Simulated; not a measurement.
# CH2FI: interaction energy of a dimer with the counterpoise correction from a Python script

How strongly do two molecules of CH2FI bind, and how much of that is basis error? Aim: the interaction energy of a dimer with the counterpoise correction, for CH2FI, run from a script. SMILES: FCI.

All numbers are computed with an electronic-structure code through its Python package. Level of theory: PBE/def2-SVP.

### Step 1. The structure

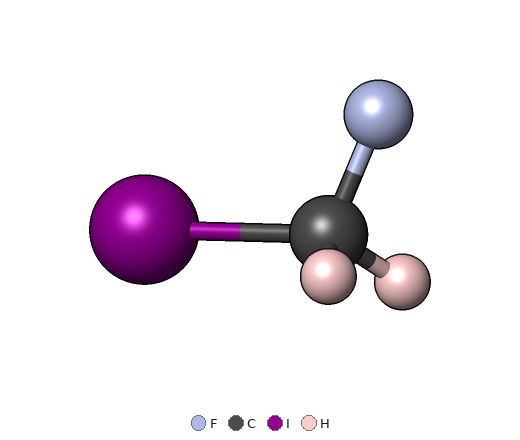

The starting structure, viewed from a chosen angle; fluorine light blue, carbon dark grey, iodine purple, hydrogen pink.

No structure file is read: the coordinates are typed or built in the script.

### Step 2. The code

dimer.py reads:

```python
import dft as az

FIRST = [
    ("F", (1.169, 0.6931, -0.1802)),
    ("C", (0.083, -0.0984, 0.1056)),
    ("I", (-1.669, 0.6097, -0.875)),
    ("H", (0.4399, -1.0893, -0.2267)),
    ("H", (-0.0229, -0.1152, 1.1764)),
]
SECOND = [
    ("F", (-2.4684, 3.5908, -0.5086)),
    ("C", (-2.0645, 4.2342, -1.6533)),
    ("I", (-1.0282, 2.9104, -2.9595)),
    ("H", (-3.0249, 4.6194, -2.0392)),
    ("H", (-1.4589, 5.0702, -1.3491)),
]

def energy(atoms, ghosts=()):
    molecule = az.Crystal.molecule()
    for symbol, xyz in atoms:
        molecule = molecule.atom(symbol, xyz)
    calc = (
        molecule.calculation()
        .basis(gaussian="def2-SVP")
        .functional("PBE")
    )
    deck = calc.input()
    if ghosts:
        deck = deck.set(az.key.basis.gaussian.ghost_atoms, [{"symbol": s, "position_ang": list(xyz)} for s, xyz in ghosts])
    return az.Session.from_dict(deck).plan().execute().report["free_energy_ev"]

both = energy(FIRST + SECOND)
alone = energy(FIRST) + energy(SECOND)
ghosted = energy(FIRST, SECOND) + energy(SECOND, FIRST)
print(f"dimer {both:.6f} eV")
print(f"interaction, uncorrected   {96.485332 * (both - alone):8.3f} kJ/mol")
print(f"interaction, counterpoise  {96.485332 * (both - ghosted):8.3f} kJ/mol")
print(f"basis-set superposition    {96.485332 * (alone - ghosted):8.3f} kJ/mol")
```

### Step 3. The calls as engine input

The engine receives this input (first run):

```yaml
crystal:
  periodic: [false, false, false]
  atoms:
    - { symbol: F, position_ang: [1.169, 0.6931, -0.1802] }
    - { symbol: C, position_ang: [0.083, -0.0984, 0.1056] }
    - { symbol: I, position_ang: [-1.669, 0.6097, -0.875] }
    - { symbol: H, position_ang: [0.4399, -1.0893, -0.2267] }
    - { symbol: H, position_ang: [-0.0229, -0.1152, 1.1764] }
    - { symbol: F, position_ang: [-2.4684, 3.5908, -0.5086] }
    - { symbol: C, position_ang: [-2.0645, 4.2342, -1.6533] }
    - { symbol: I, position_ang: [-1.0282, 2.9104, -2.9595] }
    - { symbol: H, position_ang: [-3.0249, 4.6194, -2.0392] }
    - { symbol: H, position_ang: [-1.4589, 5.0702, -1.3491] }
basis:
  gaussian:
    orbitals: def2-SVP
hamiltonian:
  xc: pbe
```

### Step 4. Running it

Command:

```console
$ python dimer.py
```

The log of the run:

```text
dimer -23758.104296 eV
interaction, uncorrected     68.425 kJ/mol
interaction, counterpoise    76.742 kJ/mol
basis-set superposition       8.317 kJ/mol
```

Wall time 6.1 s (1 thread of Intel Xeon 6975P-C (Granite Rapids), shared host); peak memory 0.23 GiB.

### Step 5. Inputs of later runs

The engine's inputs for some of the other runs:

Run 2, against run 1:

```diff
@@ -9,5 +8,0 @@
-    - { symbol: F, position_ang: [-2.4684, 3.5908, -0.5086] }
-    - { symbol: C, position_ang: [-2.0645, 4.2342, -1.6533] }
-    - { symbol: I, position_ang: [-1.0282, 2.9104, -2.9595] }
-    - { symbol: H, position_ang: [-3.0249, 4.6194, -2.0392] }
-    - { symbol: H, position_ang: [-1.4589, 5.0702, -1.3491] }
```

Run 4, against run 1:

```diff
@@ -9,5 +8,0 @@
-    - { symbol: F, position_ang: [-2.4684, 3.5908, -0.5086] }
-    - { symbol: C, position_ang: [-2.0645, 4.2342, -1.6533] }
-    - { symbol: I, position_ang: [-1.0282, 2.9104, -2.9595] }
-    - { symbol: H, position_ang: [-3.0249, 4.6194, -2.0392] }
-    - { symbol: H, position_ang: [-1.4589, 5.0702, -1.3491] }
@@ -16,0 +12,6 @@
+    ghost_atoms:
+      - { symbol: F, position_ang: [-2.4684, 3.5908, -0.5086] }
+      - { symbol: C, position_ang: [-2.0645, 4.2342, -1.6533] }
+      - { symbol: I, position_ang: [-1.0282, 2.9104, -2.9595] }
+      - { symbol: H, position_ang: [-3.0249, 4.6194, -2.0392] }
+      - { symbol: H, position_ang: [-1.4589, 5.0702, -1.3491] }
```

Run 5, against run 1:

```diff
@@ -4,5 +3,0 @@
-    - { symbol: F, position_ang: [1.169, 0.6931, -0.1802] }
-    - { symbol: C, position_ang: [0.083, -0.0984, 0.1056] }
-    - { symbol: I, position_ang: [-1.669, 0.6097, -0.875] }
-    - { symbol: H, position_ang: [0.4399, -1.0893, -0.2267] }
-    - { symbol: H, position_ang: [-0.0229, -0.1152, 1.1764] }
@@ -16,0 +12,6 @@
+    ghost_atoms:
+      - { symbol: F, position_ang: [1.169, 0.6931, -0.1802] }
+      - { symbol: C, position_ang: [0.083, -0.0984, 0.1056] }
+      - { symbol: I, position_ang: [-1.669, 0.6097, -0.875] }
+      - { symbol: H, position_ang: [0.4399, -1.0893, -0.2267] }
+      - { symbol: H, position_ang: [-0.0229, -0.1152, 1.1764] }
```

Lines on the test bed's own set-up are left out of the output.

### Step 6. The engine's runs

One row for each of the 5 runs:

| run | system | ghost atoms | energy (eV) | SCF cycles | CPU time (s) |
| --- | --- | --- | --- | --- | --- |
| 1 | C2H4F2I2 | not set | -23758.1043 | 17 | 1.8 |
| 2 | CH2FI | not set | -11879.4067 | 15 | 0.46 |
| 3 | CH2FI | not set | -11879.4067 | 15 | 0.46 |
| 4 | CH2FI | a list of 5 | -11879.4204 | 16 | 1.4 |
| 5 | CH2FI | a list of 5 | -11879.4793 | 16 | 1.6 |

Totals carry meaning only in balanced differences at one level of theory.

### Step 7. Results

| quantity | value |
| --- | --- |
| interaction energy, uncorrected | 68.425 kJ/mol |
| interaction energy, counterpoise | 76.742 kJ/mol |
| runs compared | 5 |

In words: The pair is unbound at this geometry and level. Uncorrected it is 68.425 kJ/mol, with the counterpoise correction 76.742 kJ/mol; the difference, 8.32 kJ/mol, is the superposition error. The pose is repulsive. Caveats:
- The dimer is a generated trial pose of unrelaxed monomers, not a minimum, so the figure is no binding energy, and the basis set is small.
- def2 sets replace the cores of elements past krypton by effective core potentials.
- This level lacks the dispersion part of the attraction (electrostatics and induction are there), which can decide the sign where the interaction is weak.
